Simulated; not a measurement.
# C6H6FNSi (SMILES N#CC1=CC[SiH2]/C1=C\F): what the fields show

The calculation's input:

```
crystal:
  periodic: [false, false, false]
  atoms:
    - {symbol: C, position_ang: [-0.693975, 3.253928, 0.271786]}
    - {symbol: C, position_ang: [-0.413489, 1.975155, -0.304001]}
    - {symbol: C, position_ang: [0.473960, 1.814156, -1.327622]}
    - {symbol: C, position_ang: [0.702554, 0.431036, -1.865999]}
    - {symbol: C, position_ang: [-1.087803, 0.767183, 0.200559]}
    - {symbol: C, position_ang: [-1.980828, 0.768607, 1.200742]}
    - {symbol: F, position_ang: [-2.554083, -0.367426, 1.607388]}
    - {symbol: N, position_ang: [-0.958841, 4.271269, 0.776206]}
    - {symbol: Si, position_ang: [-0.445412, -0.680607, -0.819000]}
    - {symbol: H, position_ang: [1.005643, 2.676690, -1.743997]}
    - {symbol: H, position_ang: [1.769105, 0.151327, -1.782963]}
    - {symbol: H, position_ang: [0.476866, 0.390564, -2.947638]}
    - {symbol: H, position_ang: [0.284476, -1.696898, -0.007858]}
    - {symbol: H, position_ang: [-1.508488, -1.358244, -1.615453]}
    - {symbol: H, position_ang: [-2.325942, 1.641604, 1.768204]}
basis:
  gaussian: {orbitals: def2-SVPD}
hamiltonian: {xc: pbe0}
output: {forces: true, orbitals: {seedname: orbitals}}
```

Launched as:

```sh
dft run input.yaml --threads 4 --pin off --max-ram 7830MiB --events-out events.jsonl --progress --plain --runs-dir runs
```

Geometry: r2SCAN-D4/def2-SVP.

Level of theory: isolated molecule in a Gaussian basis; Kohn-Sham density functional theory, functional PBE0.

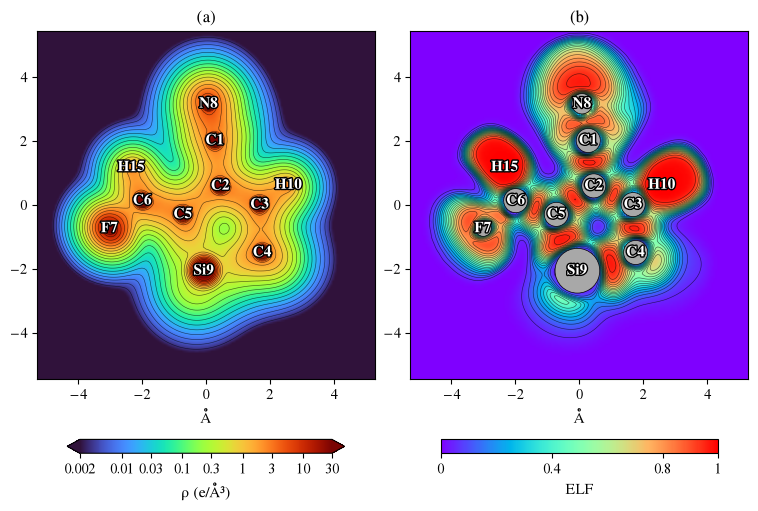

Figure 1. (a) electron density; (b) ELF on the plane of atoms C4, Si9 and C5. Grey discs cover the atomic cores in the ELF map.

> Read the bonding off the picture.

The section cuts through C, F, N, Si and H sites.
C–N (1.17 Å): ρ at the midpoint is about 3.4 e/Å³; the ELF peaks at about 0.85 between the atoms: a multiple bond.
C–F (1.34 Å): the density is about 2.3 e/Å³ at the midpoint; the ELF peaks at about 0.85 between the atoms; a polar covalent bond.
C–C (1.34 Å): ρ is about 2.3 e/Å³ halfway; the ELF peaks at about 0.95 between the atoms; a short, multiple covalent bond.
C–Si (1.88 Å): ρ is about 0.93 e/Å³ halfway; the ELF peaks at about 0.95 between the atoms; localised, covalent bonding.
C–H (1.10 Å): the density is about 2 e/Å³ at the midpoint; the ELF climbs to about 1 towards the hydrogen, as it does in any bond to H; a covalent bond by its length.
The ELF also peaks beside F7 and N8, away from the bonds: lone-pair regions.

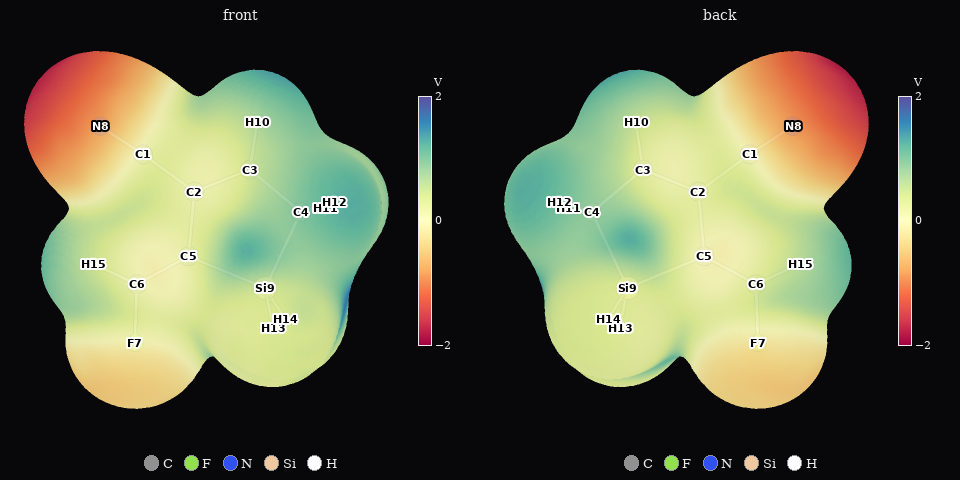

Figure 2. The molecular electrostatic potential painted on the density surface at 0.002 e/bohr³, seen from the front and from behind; the colour scale runs from red (negative) to blue (positive).

> Which sites attract a positive test charge, and which a negative one?

A positive charge is drawn to the negative regions and a negative charge to the positive ones. The most negative region (about −1.8 V, or −42 kcal/mol for a unit charge) lies over N8, the most positive (about +1.5 V, or +35 kcal/mol for a unit charge) over Si9. N8 is a likely acceptor of a hydrogen bond.

> How polar is the molecule by this calculation?

Its dipole moment is 4.05 D.

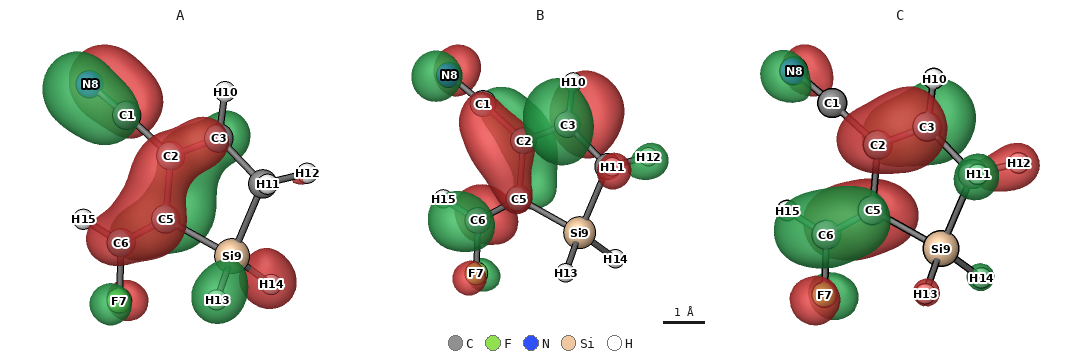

Figure 3. Three frontier orbitals at ±0.1 Å⁻³ᐟ² (green and red are the two phases), in no order.

> Order the three orbitals by energy and name them.

A is the HOMO−1 (−9.06 eV). It lies mainly on N8 (about 25 %), C5 (about 15 %), C1 (about 15 %), C2 (about 10 %) and C6 (about 10 %). C is the HOMO (−7.15 eV). Its weight (Hirshfeld) is mainly on C6 (about 20 %), C3 (about 20 %), C5 (about 15 %), C2 (about 15 %) and F7 (about 5 %). B is the LUMO (−1.86 eV). Its weight (Hirshfeld) is mainly on C3 (about 30 %), C2 (about 15 %), C6 (about 15 %), N8 (about 10 %), C1 (about 5 %) and C5 (about 5 %).

> What is the HOMO–LUMO gap?

5.29 eV between the orbital energies.

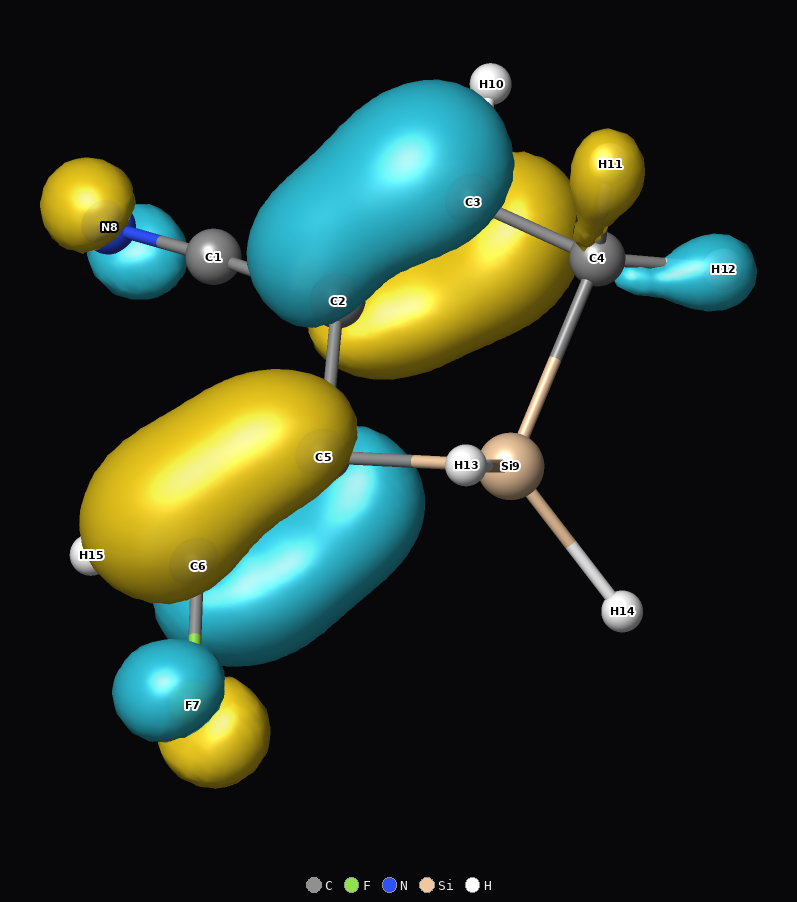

Figure 4. The HOMO at ±0.15 Å⁻³ᐟ² (yellow and cyan are the two phases), seen at a tilt.

> What is the character of this orbital?

By Hirshfeld shares it lies mainly on C6 (about 20 %), C3 (about 20 %), C5 (about 15 %), C2 (about 15 %) and F7 (about 5 %). Its energy is −7.15 eV.

Timing: the run behind this (15 atoms in its input) took 8.7 s of wall time on 4 threads of Arm Neoverse V1. The host was shared, so the time is rough. The program was a development build.
